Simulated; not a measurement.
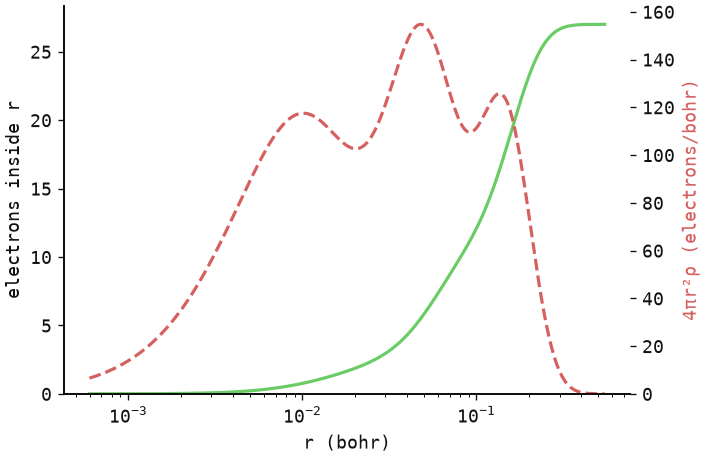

Po⁵⁷⁺ (Z = 84, 27 electrons) in the configuration [Ar] 3d9 (high spin). Level of theory: scalar-relativistic Kohn-Sham, LDA (Slater exchange, Perdew-Wang correlation), spin-polarised, spherical densities, point nucleus. Computed with the in-house radial solver.

The plot shows the number of electrons inside radius r (solid) and the radial density 4πr²ρ (dashed).

> Describe it and give its main numbers.

The count levels off at 27 electrons. Half of them lie within 0.112 bohr, 90 % within 0.217 bohr and 99 % within 0.310 bohr. The radial density has minima at 0.0203 and 0.0915 bohr, where the count stands at 1.9 and 11.2; these part the shells that the density resolves.

Time and hardware: the run behind this needed 0.16 s of wall time on one thread (processor not recorded).
